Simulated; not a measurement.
# Calculations on GaH₃ClF

### Relaxation

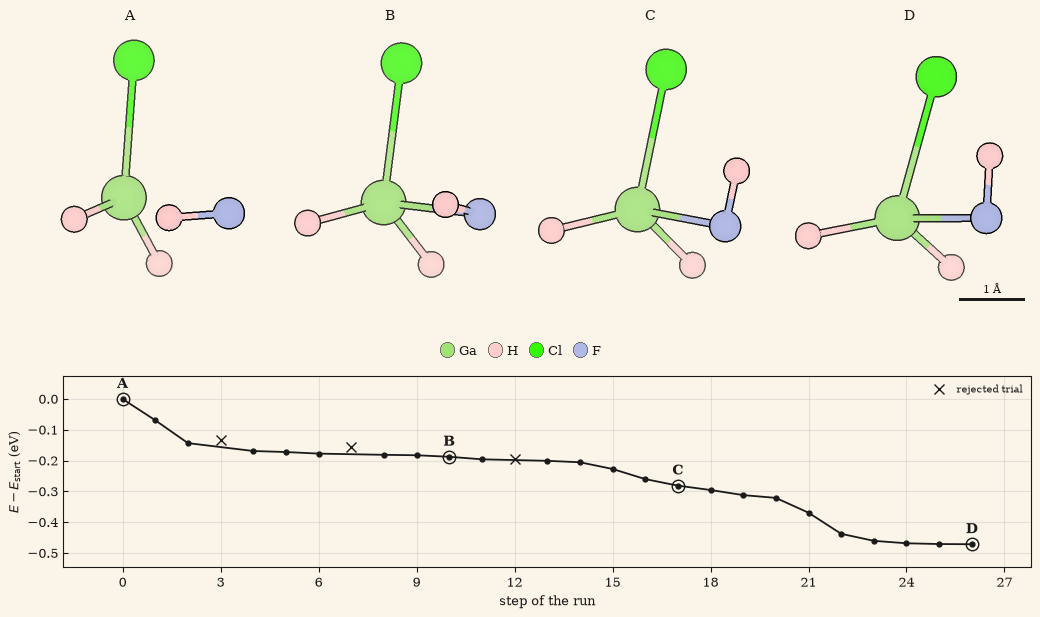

Frames of a relaxation of GaH$_{3}$ClF, marked on the history of the run. The picture is a ball-and-stick view, seen from a free direction.

The run was meant to prepare an end point of a later path (reaction) calculation, from a guessed geometry; whether the relaxed structure still is that end point isn't judged here.

The calculation used RKS PBE-D4/def2-SVP. Settings: no spin polarisation; force threshold 0.03 eV/Å; at most 50 steps.

### Describe the path.

The largest move after the best rigid fit is that of an H atom, 1.34 Å. By element the largest moves are H 1.34 Å, Cl 0.98 Å, F 0.53 Å, Ga 0.44 Å. Among the contacts that change: Cl–H 3.841 → 2.003 Å, F–Ga 2.889 → 2.191 Å, Ga–H 2.598 → 2.291 Å, Cl–Ga 2.172 → 2.273 Å. New bonds form, among them: F–Ga (2.89 → 2.19 Å). Bond angles that change, for instance: H–Ga–H 127.0° → 133.9°, Cl–Ga–H 118.5° → 111.8°, H–Ga–Cl 114.4° → 111.8°. Over 23 accepted moves (26 points after the start) the energy falls by 0.471 eV. The largest force component goes from 0.41 to 0.024 eV/Å. The line search rejected the trial steps at points 3, 7, 12 of the run, counted from 0. Cost: 54 s on 1 thread of Arm Neoverse V1, on a shared host, peak memory 0.14 GiB. From step 0 to 10: the F atom moves most (0.55 Å), energy −0.187 eV. From step 10 to 17: an H atom moves most (0.72 Å), energy −0.094 eV. From step 17 to 26: an H atom moves most (0.53 Å), energy −0.190 eV.

### Relaxation

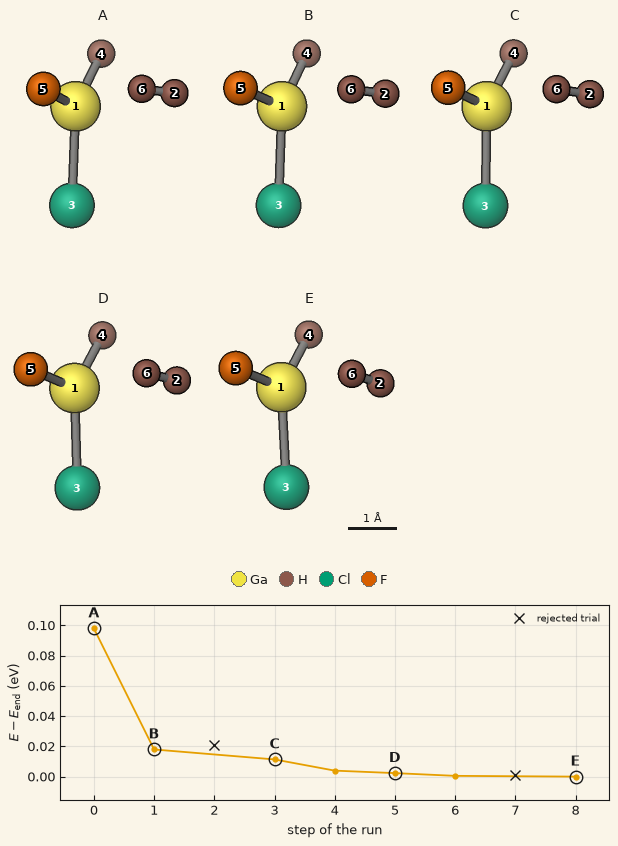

Frames of a relaxation of GaH3ClF, marked on the history of the run. The picture is a ball-and-stick view, seen from a free direction.

The run was meant to prepare an end point of a later path (reaction) calculation, from a guessed geometry; whether the relaxed structure still is that end point isn't judged here.

All numbers below come from RKS PBE-D4/def2-SVP. Set-up: no spin polarisation; force threshold 0.03 eV/Å; at most 50 steps.

Describe the path.

F5 moves most after the best rigid fit: 0.31 Å. By element the largest moves are F 0.31 Å, H 0.28 Å, Cl 0.23 Å, Ga 0.08 Å. Among the contacts that change: H2–H6 0.724 → 0.772 Å, Ga1–F5 1.734 → 1.769 Å. Over 6 accepted moves (8 points after the start) the energy falls by 0.098 eV. The largest force component goes from 1.8 to 0.02 eV/Å. The line search rejected the trial steps at points 2, 7 of the run, counted from 0. The forces were under the threshold at step 5 (counted from 0), but the run went on from there. From step 0 to 1: F5 moves most (0.19 Å), energy −0.080 eV. From step 1 to 3: H2 moves most (0.05 Å), energy −0.007 eV. From step 3 to 5: H and F atoms move most (0.13 Å), energy −0.009 eV. From step 5 to 8: H2 moves most (0.11 Å), energy −0.002 eV.

### Path

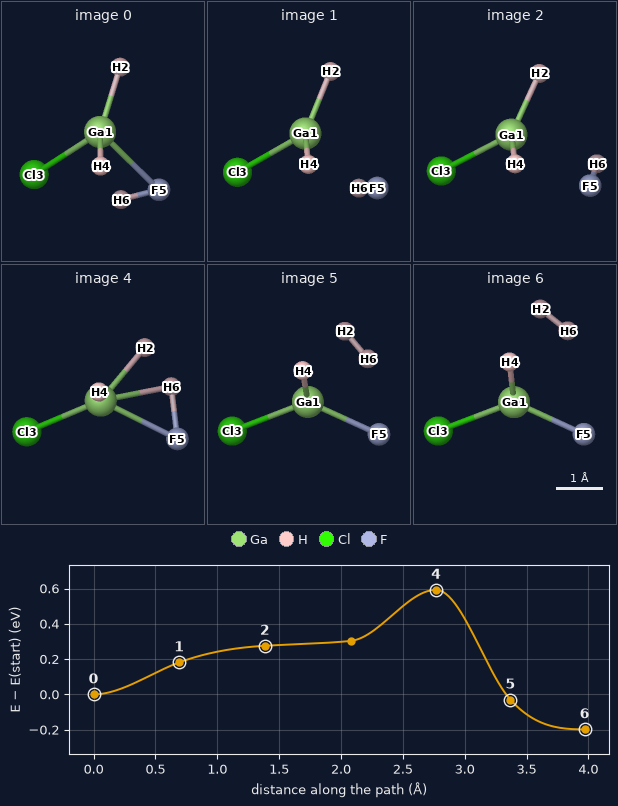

A search for the minimum-energy path of GaH3ClF by the nudged elastic band. Images are numbered from 0 (start) to 6 (end). The picture is a ball-and-stick view, seen from a free direction.

These are results of RKS PBE-D4/def2-SVP, not measurements.

Input file:
```yaml
crystal:
  periodic: [false, false, false]
  atoms:
    - { symbol: Ga, position_ang: [-0.213264, 0.163288, 0.258297] }
    - { symbol: H, position_ang: [-0.142861, 1.127424, 1.489033] }
    - { symbol: Cl, position_ang: [1.85733, -0.42925, -0.467893] }
    - { symbol: H, position_ang: [-1.317349, -0.163324, -0.801634] }
    - { symbol: F, position_ang: [0.08891, -1.790649, 1.202236] }
    - { symbol: H, position_ang: [0.953534, -1.749789, 0.73726] }
basis:
  gaussian: { orbitals: def2-SVP }
hamiltonian:
  xc: pbe
  dispersion: d4
neb:
  order_check: false
  images: 5
  f_tol: 0.03
  max_iterations: 60
  final_atoms:
    - { symbol: Ga, position_ang: [0.03915591, -0.75156445, -0.3403991] }
    - { symbol: H, position_ang: [0.26563569, 0.56412602, 1.86774736] }
    - { symbol: Cl, position_ang: [1.98397191, -0.23191842, -1.09909844] }
    - { symbol: H, position_ang: [-1.28124681, -0.00292859, -0.68326734] }
    - { symbol: F, position_ang: [0.02347319, -2.2373883, 0.61986606] }
    - { symbol: H, position_ang: [0.19531011, -0.18262625, 2.05245046] }
  initial_path:
    images:
      - { positions_ang: [[-0.213264, 0.163288, 0.258297], [-0.142861, 1.127424, 1.489033], [1.85733, -0.42925, -0.467893], [-1.317349, -0.163324, -0.801634], [0.08891, -1.790649, 1.202236], [0.953534, -1.749789, 0.73726]] }
      - { positions_ang: [[-0.12875412, 0.08844387, 0.14613619], [-0.09065066, 0.8383862, 1.59752572], [1.90164928, -0.41358043, -0.68943171], [-1.31317711, -0.14194852, -0.83005316], [0.16516919, -1.79536049, 1.08869374], [0.69206341, -1.41824062, 1.10442823]] }
      - { positions_ang: [[-0.04424424, 0.01359974, 0.03397537], [-0.03844031, 0.5493484, 1.70601843], [1.94596856, -0.39791087, -0.91097041], [-1.30900522, -0.12057305, -0.85847233], [0.24142839, -1.80007198, 0.97515148], [0.43059282, -1.08669224, 1.47159646]] }
      - { positions_ang: [[0.04026564, -0.06124438, -0.07818544], [0.01377003, 0.2603106, 1.81451115], [1.99028785, -0.3822413, -1.13250912], [-1.30483333, -0.09919757, -0.88689149], [0.31768758, -1.80478347, 0.86160922], [0.16912224, -0.75514386, 1.83876469]] }
      - { positions_ang: [[0.03989573, -0.29135107, -0.16559], [0.09772525, 0.3615824, 1.83225655], [1.98818253, -0.33213368, -1.12137222], [-1.29697116, -0.06710791, -0.81901677], [0.21961611, -1.94898508, 0.78102816], [0.17785153, -0.56430466, 1.90999328]] }
      - { positions_ang: [[0.03952582, -0.52145776, -0.25299455], [0.18168047, 0.46285421, 1.85000195], [1.98607722, -0.28202605, -1.11023533], [-1.28910899, -0.03501825, -0.75114206], [0.12154465, -2.09318669, 0.70044711], [0.18658082, -0.37346546, 1.98122187]] }
      - { positions_ang: [[0.03915591, -0.75156445, -0.3403991], [0.26563569, 0.56412602, 1.86774736], [1.98397191, -0.23191842, -1.09909844], [-1.28124681, -0.00292859, -0.68326734], [0.02347319, -2.2373883, 0.61986606], [0.19531011, -0.18262625, 2.05245046]] }
```

Launched with:
```bash
dft run input.yaml --threads 1 --pin off --max-ram 2048MiB --backend cpu --events-out ev --progress --plain --runs-dir out
```

Question: What happens along the path, and what is the barrier?

Answer: Breaking: F5–H6 (0.98 → 1.20 at the top → 2.51 Å), Ga1–H2 (1.57 → 1.78 at the top → 2.58 Å). Forming: H2–H6 (3.17 → 1.04 at the top → 0.77 Å). The energy climbs by 0.59 eV to image 4 and then falls by 0.79 eV, so the end point sits at −0.20 eV. The band is converged.
